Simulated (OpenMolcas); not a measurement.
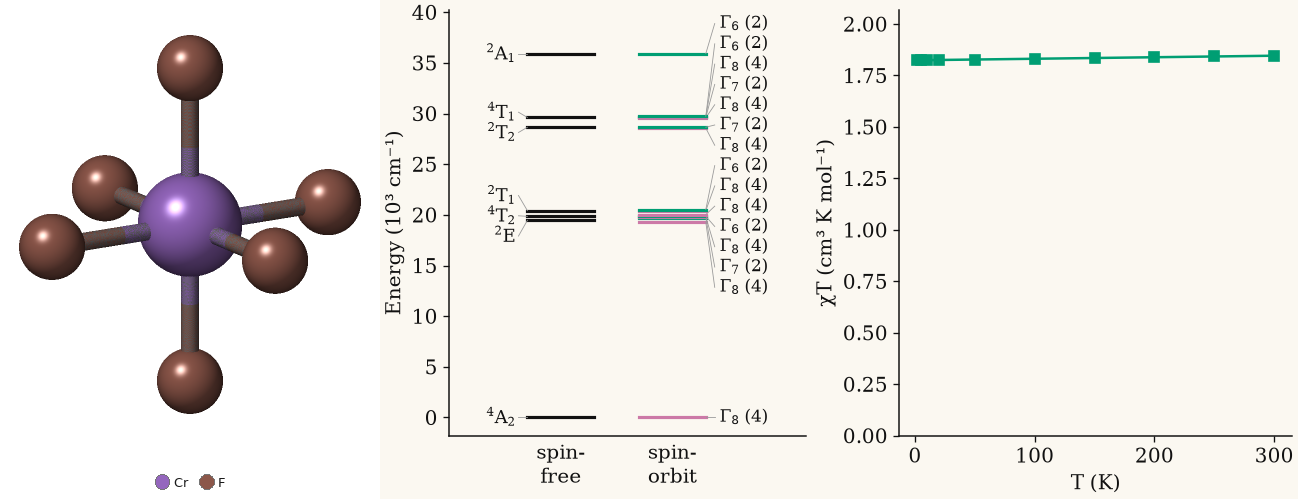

Cr³⁺ (3d³) as a dopant in Cs₂GeF₆, a cluster with its 6 nearest F⁻ at 1.804 Å (octahedron) embedded in model potentials and point charges; the geometry was set, not optimised, and its levels and susceptibility. Labels give the representation in O, Td, D4 or D3 as the site allows (double group for half-integer spin) where it could be assigned and, in brackets, the degeneracy; spin-free states, where drawn, share the zero of the spin-orbit levels. Level of the calculation: state-averaged CASSCF, active space 3 electrons in the shell 3d, basis ANO-RCC-VTZP on the metal and ANO-RCC-VDZP on the ligands, DKH2 scalar Hamiltonian, spin-orbit coupling by RASSI with atomic mean-field integrals (OpenMolcas). Powder susceptibility by Van Vleck's formula.

Give the ground level, the first gap and the ligand-field bands.

The ground level is Γ₈, 4-fold degenerate, 100 % from states of spin multiplicity 4. The next level lies at 19,300 cm⁻¹ (Γ₈). The lowest spin-free state is ⁴A₂; of the same spin there follow at 19,800 cm⁻¹ (⁴T₂) and 29,600 cm⁻¹ (⁴T₁) above it. A ligand-field fit to the spin-free states gives |10Dq| = 19,800 cm⁻¹, B = 1,070 and C = 3,900 cm⁻¹ (rms misfit 40 cm⁻¹). χT is 1.82 cm³ K mol⁻¹ at 2 K and 1.85 at 300 K, an effective moment of 3.84 μB. The active orbitals hold 88 to 95 % metal character (Löwdin), and the Mulliken charge of the metal is +1.99.

Note: the geometry is set by hand, with no relaxation and no charge compensation.

Cost: the OpenMolcas run behind this (15 atoms in its input) took 26 s (wall time) on one thread of Arm Neoverse V1. Command: `OMP_NUM_THREADS=1 MOLCAS_MEM=2457 MOLCAS_PROJECT=a pymolcas a.inp > a.log`. The host was shared with other jobs.
